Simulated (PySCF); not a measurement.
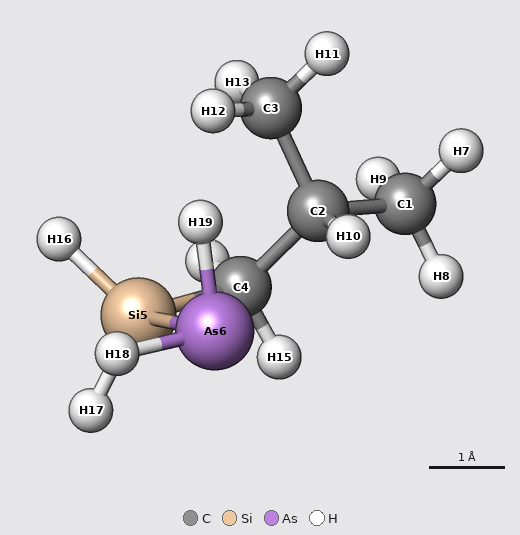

**Figure 1.** The structure (ball-and-stick view, seen at a tilt; atoms are numbered from 1 in the order of the input).

# NMR shielding calculation, with input and output: C4H13AsSi

C4H13AsSi, computed with GIAO PBE0/pcSseg-1 NMR shielding, non-relativistic, gas phase (PySCF 2.14.0).

The geometry comes from this level: GFN2-xTB. Figures and captions count atoms from 1; the log counts them from 0 in places.

**What the program printed**
```
coarse grid: 66600 points
cycle   1  E = -2684.7074168554  dE = -5.711e-01  |g| = 7.724e-01  |ddm| = 3.757e+00
cycle   2  E = -2684.6945536492  dE =  1.286e-02  |g| = 6.479e-01  |ddm| = 8.471e-01
cycle   3  E = -2684.7616024286  dE = -6.705e-02  |g| = 1.256e-01  |ddm| = 6.061e-01
cycle   4  E = -2684.7655025997  dE = -3.900e-03  |g| = 3.389e-02  |ddm| = 1.568e-01
cycle   5  E = -2684.7657466829  dE = -2.441e-04  |g| = 5.878e-03  |ddm| = 3.318e-02
cycle   6  E = -2684.7657548950  dE = -8.212e-06  |g| = 1.173e-03  |ddm| = 7.036e-03
final grid: 139672 points
cycle   7  E = -2684.7657668930  dE = -1.143e-07  |g| = 1.187e-03  |ddm| = 3.949e-03
cycle   8  E = -2684.7657668112  dE =  8.172e-08  |g| = 1.324e-03  |ddm| = 2.833e-03
cycle   9  E = -2684.7657672859  dE = -4.746e-07  |g| = 1.164e-04  |ddm| = 1.432e-03
cycle  10  E = -2684.7657672875  dE = -1.671e-09  |g| = 1.166e-05  |ddm| = 9.578e-05
cycle  11  E = -2684.7657672876  dE = -2.592e-11  |g| = 5.368e-06  |ddm| = 1.709e-05
```

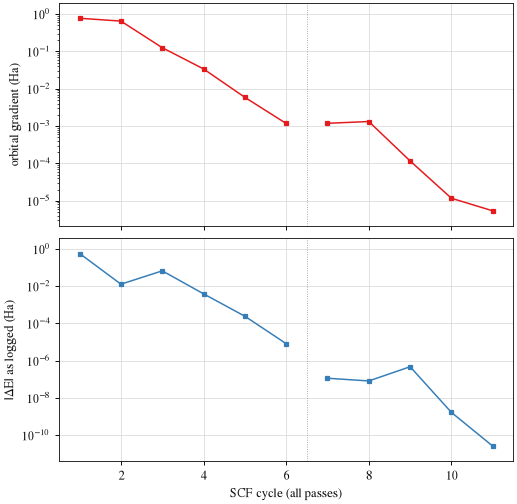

**Figure 2.** Convergence of the self-consistent field: orbital gradient and size of the energy change against the SCF cycle. The dotted line marks the change from a coarse to the final integration grid. The first 6 cycles use a coarse grid, the final grid takes over at cycle 7, and the field converges after 11 cycles in all.

```
converged SCF energy = -2684.7657672876

GIAO shielding tensors (ppm)
atom      isotropic    diamagn.    paramagn.     s11        s22        s33       span
  0 C      157.233     246.636     -89.404    136.177    147.961    187.561     51.383
  1 C      156.372     246.609     -90.237    151.547    156.297    161.273      9.726
  2 C      161.795     249.575     -87.780    149.034    152.166    184.186     35.152
  3 C      163.800     252.953     -89.152    152.369    156.169    182.863     30.494
  4 Si     396.628     880.010    -483.382    348.854    393.050    447.981     99.128
  5 As    2032.834    2878.446    -845.612   1909.818   1985.481   2203.204    293.386
  6 H       30.487      29.895       0.592     25.970     27.806     37.685     11.715
  7 H       30.535      30.245       0.290     26.111     28.389     37.105     10.994
  8 H       30.852      30.432       0.420     27.542     28.640     36.375      8.833
  9 H       30.111      33.919      -3.808     24.449     30.090     35.794     11.344
 10 H       30.661      31.220      -0.559     26.697     27.718     37.567     10.870
 11 H       30.434      32.338      -1.904     24.826     31.531     34.944     10.118
 12 H       31.140      31.780      -0.641     28.180     28.430     36.809      8.629
 13 H       31.127      32.803      -1.676     27.000     29.857     36.524      9.524
 14 H       30.791      32.739      -1.948     25.692     29.938     36.744     11.053
 15 H       26.978      29.343      -2.365     22.989     25.266     32.679      9.690
 16 H       27.319      28.804      -1.486     22.944     25.468     33.544     10.601
 17 H       30.134      28.582       1.552     22.634     23.800     43.966     21.332
 18 H       29.944      30.278      -0.334     21.620     26.103     42.108     20.488
```

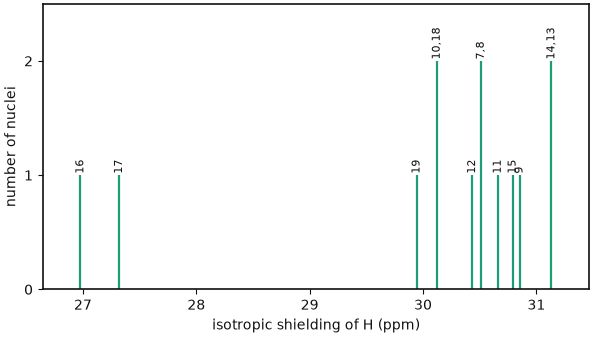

**Figure 3.** Isotropic shieldings of the hydrogen nuclei in this fixed geometry, labelled by atom number; shielding grows to the right, so chemical shift grows to the left. The least shielded is H16 (27.0 ppm), the most shielded H13 (31.1 ppm).

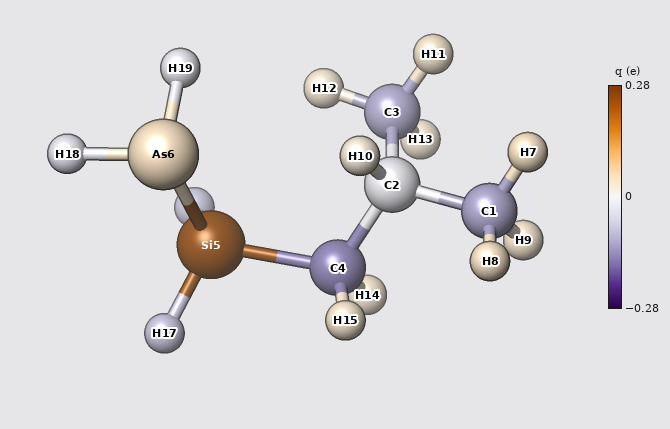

**Figure 4.** Hirshfeld charges, as the colour of each atom (ball-and-stick view, seen at a tilt; atoms are numbered from 1 in the order of the input). By element: C −0.16 to −0.02, Si +0.26, As +0.04 and H −0.08 to +0.04 e.

This output came from the following input.

**Input file**
```
{"job": {"kind": "nmr", "xc": "PBE0", "basis": "pcSseg-1"}, "charge": 0, "multiplicity": 1}
C     -2.221587     0.133839    -0.650898
C     -0.800672     0.260345    -0.104284
C     -0.828888     0.848580     1.302095
C     -0.092345    -1.092552    -0.120228
Si     1.767155    -0.998651     0.304560
As     2.661306     0.840847    -0.810169
H     -2.719543     1.101278    -0.658633
H     -2.210014    -0.252849    -1.667813
H     -2.803231    -0.547084    -0.031873
H     -0.242753     0.952530    -0.759150
H     -1.365470     1.795372     1.311152
H      0.181456     1.024999     1.668703
H     -1.327233     0.164093     1.985881
H     -0.604784    -1.773776     0.559962
H     -0.190850    -1.523784    -1.119721
H      1.943231    -1.002515     1.768119
H      2.389371    -2.248746    -0.170405
H      4.035813     0.566366    -0.282257
H      2.419234     1.760960     0.350182
```

The first line tells a small driver script what to run in PySCF; the rest is the geometry in Å.

Command:
```bash
OMP_NUM_THREADS=1 python <driver script> task.json out
```

**Summary**

```json
{"quantity": "outcome", "value": "converged"}
{"quantity": "total energy", "value": "−2684.765767 hartree"}
{"quantity": "HOMO", "value": "−7.49 eV"}
{"quantity": "LUMO", "value": "0.35 eV"}
{"quantity": "dipole moment", "value": "0.73 D"}
{"quantity": "isotropic shielding, C", "value": "156.4 to 163.8 ppm"}
{"quantity": "isotropic shielding, Si", "value": "396.6 ppm"}
{"quantity": "isotropic shielding, As", "value": "2032.8 ppm"}
{"quantity": "isotropic shielding, H", "value": "27.0 to 31.1 ppm"}
{"quantity": "hardware", "value": "1 CPU thread, shared host"}
{"quantity": "wall time", "value": "31 s"}
{"quantity": "peak memory", "value": "0.9 GiB"}
```

Spin–orbit coupling is left out, which matters for the heavy atoms.

Hardware used: one thread of Arm Neoverse V1. The machine was shared with other jobs.
